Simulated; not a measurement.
# interstitial Cu in Si: molecular dynamics, part 2 of 3

The plan is to see whether the interstitial stays in its void or moves on. The start is relaxed first. Runs: 290 steps of 3 fs under a Langevin thermostat at 1500 K; 200 steps of 2 fs under a Langevin thermostat at 2100 K. The host cell (diamond) has 16 atoms; the extra atom is the last.

DFT PBE+D3(BJ), plane waves, PAW, scalar-relativistic, collinear spin. Earlier steps stand in the parts before.

## Step 6: The trajectory

One step in 15; energies are changes from step 0; msd is the mean square displacement from the start, the centre of mass held:

```csv
time (fs),T (K),potential energy change (meV/atom),msd Si (Å²),msd Cu (Å²)
0.0,1412,0.0,0.000,0.000
45.0,999,146.1,0.071,0.012
90.0,1289,134.7,0.084,0.030
135.0,964,235.4,0.142,0.194
180.0,1252,165.1,0.118,0.123
225.0,1718,137.1,0.092,0.061
270.0,1311,142.2,0.119,0.032
315.0,1749,130.4,0.085,0.044
360.0,1527,183.7,0.116,0.112
405.0,1660,201.7,0.170,0.199
450.0,1794,193.0,0.147,0.174
495.0,1767,242.2,0.134,0.028
540.0,1690,248.8,0.187,0.059
585.0,1424,192.6,0.186,0.031
630.0,1477,189.7,0.224,0.071
675.0,1432,262.3,0.211,0.020
720.0,1395,269.7,0.224,0.032
765.0,911,232.3,0.222,0.031
810.0,827,190.2,0.158,0.025
855.0,1836,189.2,0.106,0.101
870.0,1983,128.4,0.080,0.165
```

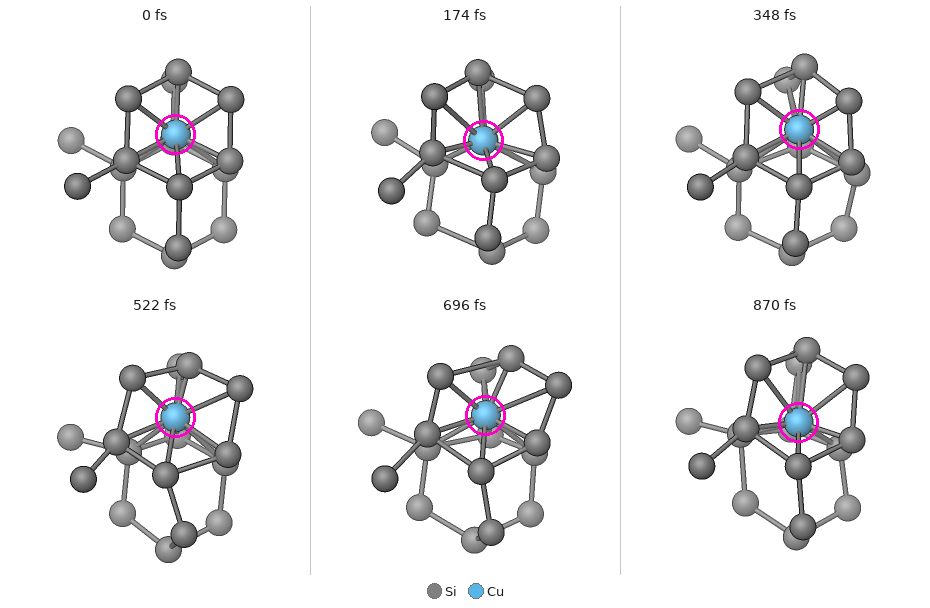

The system at six times, viewed from a free direction. Each atom of the cell is drawn once, at one copy chosen for all pictures, so bonds across the cell's faces may be missing. Atoms are followed across the cell's faces. Sticks are the contacts of the first frame, kept unless stretched by 40 %.

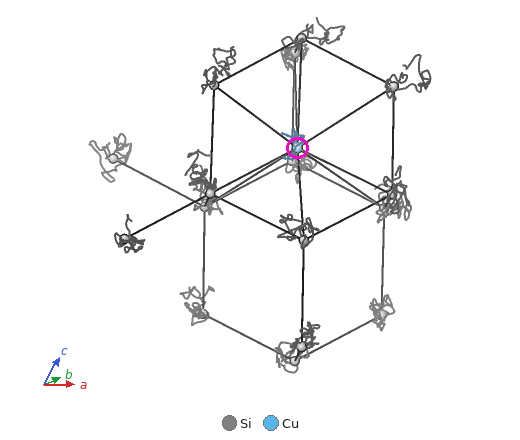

The track of every atom over the whole run, drawn from its starting place (pale balls).

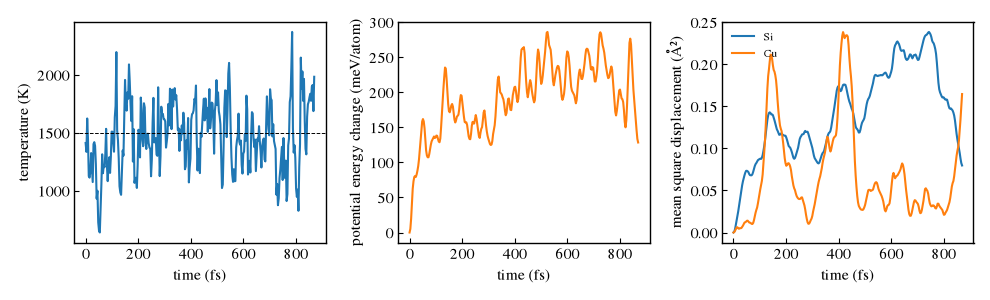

Traces against time; each panel has its own scale. The dashed line is the set temperature.

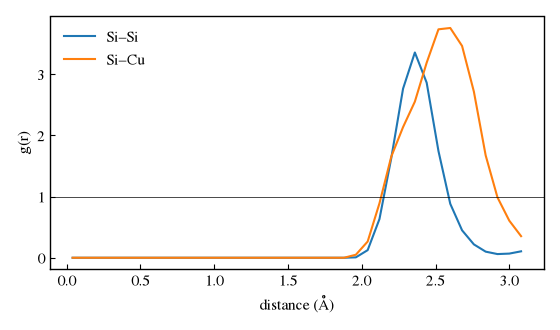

Pair distribution functions over the second half of the run, in bins of 0.08 Å, lightly smoothed, out to 3.1 Å.

First peaks of g(r) that rise above 1 (not always the tallest), and, where a minimum follows, the mean number of second-named atoms round a first-named one up to the next minimum:

| pair | peak (Å) | height | minimum (Å) | neighbours |
| --- | --- | --- | --- | --- |
| Si–Si | 2.36 | 3.4 | - | - |
| Si–Cu | 2.60 | 3.8 | - | - |

## Step 7: Snapshots as a file

Extended XYZ, with forces in eV/Å:

```xyz
17
Lattice="0.000 5.430 5.430 5.430 0.000 5.430 5.430 5.430 0.000" Properties=species:S:1:pos:R:3:forces:R:3 pbc="T T T" time_fs=144.0 T=1303 dE=3.4212
Si   -0.409    0.149   -0.487    0.511    0.787    0.427
Si    1.081    1.377    1.103   -0.893   -0.878    0.074
Si    2.709    2.699    0.259    0.457   -0.506   -0.940
Si    4.090    4.200    1.182   -0.150   -0.703   -1.494
Si    2.459   -0.033    2.381    0.926   -0.676    1.022
Si    3.534    1.730    3.769    1.824   -1.866   -1.740
Si    5.651    2.836    2.748   -2.328   -0.965    0.754
Si    6.782    3.986    4.395    0.337    1.743   -0.721
Si    0.264    2.761    2.759   -0.807    1.468   -0.605
Si    1.465    4.474    3.982   -0.723   -0.143   -0.954
Si    2.977    5.688    2.530    0.103   -0.550    2.259
Si    4.152    7.109    4.119    0.955   -1.059    0.477
Si    2.600    2.990    5.317    0.164    0.930    0.711
Si    4.251    4.091    6.507   -0.077    0.417    2.023
Si    5.730    5.700    5.707   -1.615   -0.622   -2.007
Si    7.061    7.071    6.906   -0.261    0.608   -0.847
Cu    5.315    5.028    2.663    1.575    2.013    1.560
17
Lattice="0.000 5.430 5.430 5.430 0.000 5.430 5.430 5.430 0.000" Properties=species:S:1:pos:R:3:forces:R:3 pbc="T T T" time_fs=291.0 T=1664 dE=2.6012
Si    0.195    0.112   -0.288    0.545   -0.819    0.818
Si    1.509    1.181    1.385   -0.825    1.101   -1.039
Si    2.535    2.791    0.131    1.271    0.390   -0.730
Si    4.083    4.414    1.095   -1.946   -1.505   -0.389
Si    2.593   -0.197    2.761   -0.179   -0.499    1.857
Si    4.240    1.224    3.738   -1.007   -0.311   -0.194
Si    5.282    2.851    2.559    0.829    0.764   -1.213
Si    6.414    4.008    4.284    1.053    0.197   -0.381
Si    0.059    2.679    2.542   -0.440   -1.104    1.627
Si    1.405    3.856    4.054   -0.600    0.813   -1.180
Si    2.358    5.471    2.592    1.597    0.864   -0.102
Si    3.861    6.806    4.123    0.117    0.082   -0.392
Si    3.043    2.695    5.071    0.950    0.878    1.510
Si    4.159    4.209    6.972    0.010   -1.068   -1.923
Si    5.391    5.618    5.607   -0.081    1.279   -0.304
Si    6.997    7.296    6.610   -1.383   -1.812    0.844
Cu    5.297    5.425    2.590    0.089    0.750    1.191
17
Lattice="0.000 5.430 5.430 5.430 0.000 5.430 5.430 5.430 0.000" Properties=species:S:1:pos:R:3:forces:R:3 pbc="T T T" time_fs=435.0 T=1152 dE=4.4965
Si    0.343    0.089    0.171    0.324   -1.144   -2.734
Si    1.796    1.175    1.782   -0.068    2.720   -1.296
Si    2.633    2.748    0.177   -2.456    0.111   -0.377
Si    4.371    3.693    1.095    1.342    1.282    1.881
Si    3.093   -0.293    2.859   -2.107   -1.825    0.105
Si    4.124    0.948    4.230    2.024    3.265    1.436
Si    5.531    2.784    3.055   -0.218   -0.696   -0.684
Si    6.625    4.438    4.401    0.795   -0.826   -0.228
Si   -0.131    2.631    2.821    1.140   -0.825    0.695
Si    1.400    3.997    4.040    0.105   -0.052    0.414
Si    2.852    5.278    2.639   -0.695   -0.858   -1.712
Si    3.573    6.860    3.998    1.846    0.660    0.582
Si    2.755    2.524    5.384    2.403    2.281   -2.849
Si    4.228    3.941    6.769    0.047    0.231   -2.099
Si    5.174    5.960    5.543    0.684   -0.589    0.873
Si    7.102    7.164    6.948   -3.153   -2.901    3.294
Cu    5.587    5.345    2.269   -2.014   -0.835    2.700
17
Lattice="0.000 5.430 5.430 5.430 0.000 5.430 5.430 5.430 0.000" Properties=species:S:1:pos:R:3:forces:R:3 pbc="T T T" time_fs=579.0 T=1473 dE=3.2910
Si    0.606    0.254    0.166   -0.980   -1.442   -1.220
Si    1.274    1.868    1.551   -0.185   -0.332    2.499
Si    2.867    2.679    0.272    0.087    1.665    0.549
Si    4.508    4.090    1.167    0.410   -0.232    0.734
Si    2.886    0.027    3.009   -0.617    0.748   -0.275
Si    4.575    1.296    4.090   -0.089    0.680   -0.252
Si    6.041    2.731    2.741   -1.644    1.016    0.761
Si    7.009    4.118    4.418   -0.786    0.246   -0.256
Si   -0.059    3.277    3.037    0.065   -0.369   -0.469
Si    1.845    4.076    4.372   -0.084    0.222   -0.704
Si    3.160    5.420    2.805   -0.523   -1.361    0.039
Si    3.998    7.059    4.152    1.990   -0.859   -0.805
Si    2.872    2.255    5.464   -0.401    0.095    0.774
Si    3.693    4.042    6.815    1.023   -0.310   -0.147
Si    5.147    5.365    5.437    0.960    0.063    0.665
Si    6.742    6.293    7.198    0.301   -0.178   -2.346
Cu    5.647    5.388    2.688    0.474    0.349    0.452
17
Lattice="0.000 5.430 5.430 5.430 0.000 5.430 5.430 5.430 0.000" Properties=species:S:1:pos:R:3:forces:R:3 pbc="T T T" time_fs=726.0 T=966 dE=4.8561
Si    0.424    0.365   -0.387   -0.058   -0.946    1.328
Si    1.615    1.975    1.966   -0.128   -0.171   -1.171
Si    2.659    2.655   -0.262   -1.495   -0.851    1.839
Si    4.258    3.909    0.695    2.168    0.971    0.698
Si    2.771   -0.037    2.763    0.813    1.751   -0.992
Si    4.380    1.494    3.601   -1.070   -1.818    1.240
Si    5.647    2.847    2.517    1.530    0.679   -2.942
Si    6.869    4.177    4.047   -0.886   -1.077    1.803
Si    0.014    3.574    2.871   -0.692   -1.166   -0.071
Si    1.985    4.171    4.303   -0.939    2.262   -2.502
Si    3.176    5.195    2.293   -1.198    0.088    1.144
Si    3.882    7.024    3.657    2.324   -0.525   -0.508
Si    3.070    2.518    5.166    0.220   -0.955    1.919
Si    3.884    4.380    6.452   -0.450   -2.099    1.156
Si    5.228    5.570    5.257    2.201    2.201   -1.421
Si    7.112    6.658    6.631   -1.244    0.315   -0.292
Cu    5.696    5.338    2.663   -1.095    1.341   -1.227
17
Lattice="0.000 5.430 5.430 5.430 0.000 5.430 5.430 5.430 0.000" Properties=species:S:1:pos:R:3:forces:R:3 pbc="T T T" time_fs=870.0 T=1983 dE=2.1832
Si    0.688    0.541   -0.044   -0.389   -0.245   -0.375
Si    2.031    1.577    1.634   -0.701   -0.136   -0.718
Si    3.177    2.863    0.083    0.997   -0.394    0.435
Si    4.741    4.349    1.005   -1.012   -0.087   -0.828
Si    3.174    0.091    2.896    0.753   -1.165    0.599
Si    4.589    1.679    3.941    0.324    0.436   -0.174
Si    6.125    3.023    2.249   -0.962   -1.072    1.815
Si    7.122    3.871    4.181    0.510    1.235   -1.813
Si    0.590    2.904    2.847   -1.796    0.168   -1.210
Si    1.764    4.323    4.075    1.354    0.249    1.655
Si    3.187    5.451    2.638   -0.144    0.088   -0.141
Si    4.455    6.995    4.022   -0.444    0.586    0.535
Si    3.126    2.820    5.451    0.573    0.735   -0.106
Si    4.566    4.270    6.815   -0.443   -0.839   -0.035
Si    5.814    5.428    5.167   -0.037    0.893    2.143
Si    7.276    6.748    6.747   -0.096   -0.338   -1.875
Cu    5.473    5.502    2.732    1.513   -0.113    0.094
```

Reading of run 1. Against a set 1500 K the second half averages 1492 K with a spread of 299 K (in equilibrium 17 atoms would scatter by about 297 K, over a far longer run). The farthest move is 1.01 Å against a mean nearest distance of 2.3 Å: a large displacement, and the run is too short to tell whether atoms leave their places. The interstitial Cu17 strays up to 0.56 Å from where this run began and ends 0.46 Å from it (the host's drift taken out), so it has kept its site.

## Step 8: Run 2

200 steps of 2 fs under a Langevin thermostat at 2100 K, starting from the last frame of an earlier run, with new velocities.

Contents of input.yaml:

```yaml
accuracy: low
crystal:
  lattice:
    - [0.0, 5.43, 5.43]
    - [5.43, 0.0, 5.43]
    - [5.43, 5.43, 0.0]
  atoms:
    - { symbol: Si, position: [-0.01758801, 0.00948769, 0.11720815] }
    - { symbol: Si, position: [0.10866642, 0.19233575, 0.18172062] }
    - { symbol: Si, position: [-0.02135247, 0.03658264, 0.54853139] }
    - { symbol: Si, position: [0.05644591, 0.12857902, 0.74449447] }
    - { symbol: Si, position: [-0.01724015, 0.55067381, 0.03391428] }
    - { symbol: Si, position: [0.09489963, 0.63091848, 0.21423202] }
    - { symbol: Si, position: [-0.07864242, 0.4927912, 0.63528318] }
    - { symbol: Si, position: [0.08563665, 0.68443193, 0.62722266] }
    - { symbol: Si, position: [0.47524359, 0.04909815, 0.05949837] }
    - { symbol: Si, position: [0.61087194, 0.1396045, 0.18523386] }
    - { symbol: Si, position: [0.45145015, 0.03441439, 0.55246174] }
    - { symbol: Si, position: [0.60419186, 0.13650172, 0.68400569] }
    - { symbol: Si, position: [0.4737663, 0.53017257, 0.04553983] }
    - { symbol: Si, position: [0.60032449, 0.65479316, 0.18609922] }
    - { symbol: Si, position: [0.44019917, 0.51139709, 0.55941228] }
    - { symbol: Si, position: [0.57265263, 0.66982494, 0.67007504] }
    - { symbol: Cu, position: [0.25426961, 0.24894388, 0.75890955], spin: 1.0 }
magnetization:
  spin_polarized: true
basis:
  ecutwfc: 420.0
kpoints:
  mp_grid: { grid: [2, 2, 2] }
hamiltonian:
  xc: pbe
  dispersion: d3bj
  pseudopotentials: { kind: paw, paw: { folder: soft_1 } }
scf:
  occupations: { method: fermi_dirac, width: 0.05 }
  lower_state_search: "off"
  max_iter: 70
md:
  timestep: 2
  n_steps: 200
  ensemble: nvt_langevin
  temperature: 2100.0
  initial_velocities: maxwell_boltzmann
  seed: 599807
  friction: 1.0
```

Command:

```console
> dft run input.yaml --threads 2 --pin off --max-ram 5120MiB --backend cpu --events-out ev --progress --plain --runs-dir out
```

The log of the run, shortened:

```text
Warning: md: disabling space-group detection — thermal motion breaks the input geometry's symmetry, so no spatial operation reduces the k-mesh or symmetrises the density; time reversal is kept, so that k and −k are solved as one point where they differ and the mesh holds both, and exact [...]
Warning: RAYON_NUM_THREADS=2 ignored (pool sized by the plan → 2); use --threads N
[...]
Pseudopotentials: kind: paw
Pseudopotential: Si, paw, valence charge 4, recommended cutoff 420 eV (normal), <dir>
Pseudopotential: Cu, paw, valence charge 19, recommended cutoff 420 eV (normal), <dir>
Functional definition: PBE
[...]
Crystal: 17 atoms, lattice volume = 320.206 Å³
[...]
spin=Collinear: Kerker preconditioning applied to the charge; magnetization (m = ρ↑ − ρ↓) channel mixes plain (no charge-response kernel on spin).
[...]
spin-set hold released at iteration 7 (site moments contracting): the magnetisation degrees of freedom join the quasi-Newton model from the next iteration; the mixer history was flushed
[...]
SCF iter  16: F=-16798.599835 eV  HF=-16798.599835 eV  |F-HF|=1.38e-10  |Δ(HF+E_count)|=   3.41e-9  Δρ=2.39e-7 (↑2.39e-7 ↓1.42e-7)  dr2=5.99e-10  dr2_m=4.03e-11  M=0.000 μB ∫|m|=0.000 μB  ethr=1.12e-11  ⟨swp⟩=1.0  Hψ=2459  notcnv=0
WARN: the starting moments were not kept: the SCF closed with an absolute magnetisation of 1.9e-5 μB, where they sum to 1 μB in size (1 site). That is at most 0.1 of that sum. Measured as dr2_m measures the in/out step, that magnetisation stands 1.8e-11 eV from none, at or under the [...]
```

## Step 9: The log goes on: dynamics from the last frame of the run before

Output, continued, shortened:

```text
WARN: dispersion: an atom stands within reach of a switch of its C6 between two reference coordination numbers of its element: through that C6 alone, e_disp changes by 0.025 eV or more while the distances to its neighbours run over a stretch of 0.05 Å that contains this geometry (sites [...]
md step     0: t =     0.00 fs  T =  1976.5 K  F+E_penalty+E_count = -16798.59983530 eV  E_kin = 4.343136 eV  (16 SCF iters)
[...]
md step     6: t =    12.00 fs  T =  1509.2 K  F+E_penalty+E_count = -16798.37313869 eV  E_kin = 3.316336 eV  (7 SCF iters)
[...]
--- Forces (eV/Å), atoms counted from 1 ---
  atom   1  Si    -1.37284470     0.74906017     0.44923058
  atom   2  Si     1.03444141    -1.91875981    -0.63545043
  atom   3  Si    -0.51102462    -1.75573179    -0.99036648
  atom   4  Si     0.36399034     1.79445104     0.00011224
  atom   5  Si     1.56827549     2.43701868    -1.41261357
  atom   6  Si    -0.35361417    -1.04132212     0.26019818
  atom   7  Si    -0.87893525    -0.70074928     1.14711313
  atom   8  Si    -0.46799668     0.60020643     1.61072620
[...]
--- MD trajectory: 200 steps, t = 0.0 → 400.0 fs ---
  final state: T = 2495.0 K   F+E_penalty+E_count = -16798.45194545 eV   E_kin = 5.482555 eV
```

Wall time 28 min (2 threads of Intel Xeon Platinum 8259CL at 2.50GHz (Skylake/Cascade Lake), shared host); peak memory 0.81 GiB.

## Step 10: Frames and traces

One step in 11; energies are changes from step 0; msd is the mean square displacement from the start, the centre of mass held:

```csv
time (fs),T (K),potential energy change (meV/atom),msd Si (Å²),msd Cu (Å²)
0.0,1976,0.0,0.000,0.000
22.0,2059,49.8,0.011,0.007
44.0,1782,112.2,0.026,0.019
66.0,2664,68.4,0.035,0.030
88.0,2103,37.2,0.038,0.027
110.0,3017,62.7,0.040,0.039
132.0,1871,53.4,0.038,0.043
154.0,1986,30.1,0.040,0.102
176.0,2465,31.8,0.045,0.057
198.0,1346,24.2,0.047,0.062
220.0,2138,47.4,0.062,0.048
242.0,3534,23.6,0.066,0.051
264.0,1795,25.7,0.062,0.031
286.0,2649,94.5,0.063,0.037
308.0,2009,117.8,0.074,0.035
330.0,1419,97.5,0.073,0.038
352.0,1530,48.4,0.069,0.048
374.0,1687,14.3,0.066,0.056
396.0,1782,7.5,0.067,0.059
400.0,2495,8.7,0.069,0.062
```

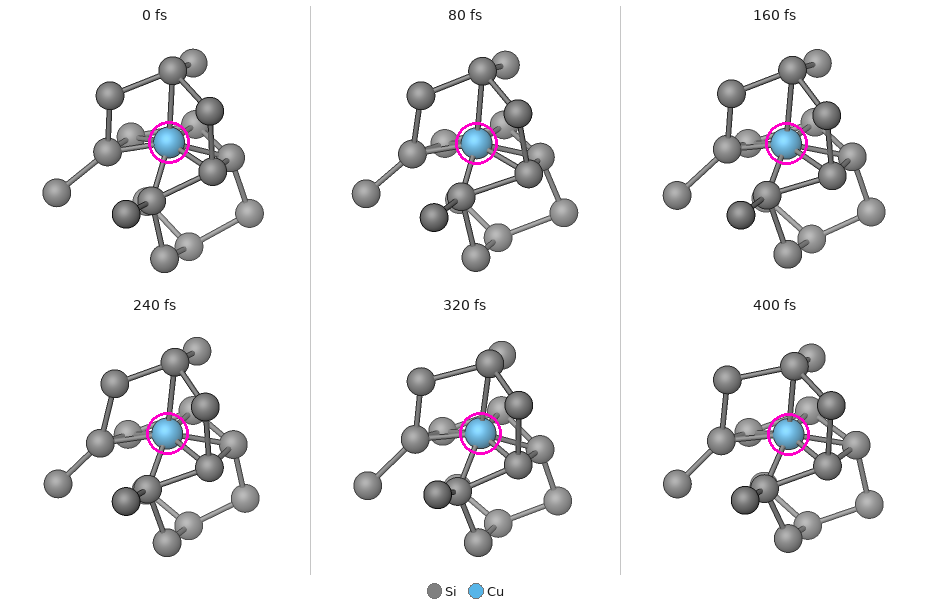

The system at six times, viewed from a free direction. Each atom of the cell is drawn once, at one copy chosen for all pictures, so bonds across the cell's faces may be missing. Atoms are followed across the cell's faces. Sticks are the contacts of the first frame, kept unless stretched by 40 %.

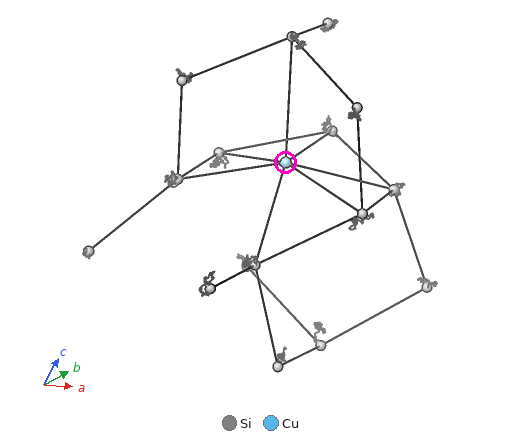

The track of every atom over the whole run, drawn from its starting place (pale balls).

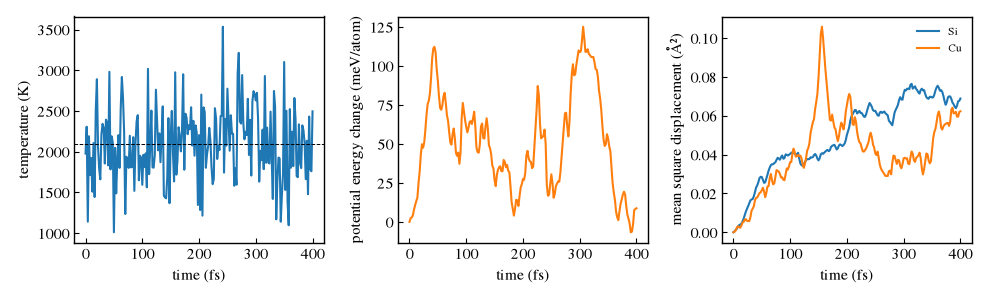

Traces against time; each panel has its own scale. The dashed line is the set temperature.

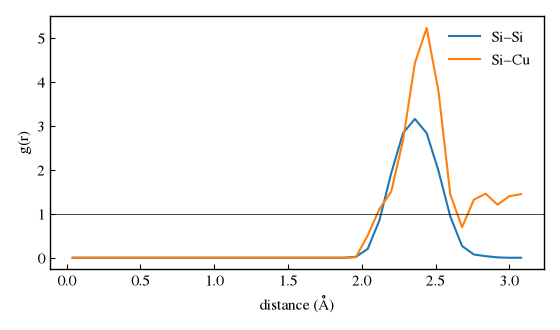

Pair distribution functions over the second half of the run, in bins of 0.08 Å, lightly smoothed, out to 3.1 Å.

First peaks of g(r) that rise above 1 (not always the tallest), and, where a minimum follows, the mean number of second-named atoms round a first-named one up to the next minimum:

| pair | peak (Å) | height | minimum (Å) | neighbours |
| --- | --- | --- | --- | --- |
| Si–Si | 2.36 | 3.2 | - | - |
| Si–Cu | 2.44 | 5.2 | 2.68 | 0.4 |

(Continued in part 3 of 3.)
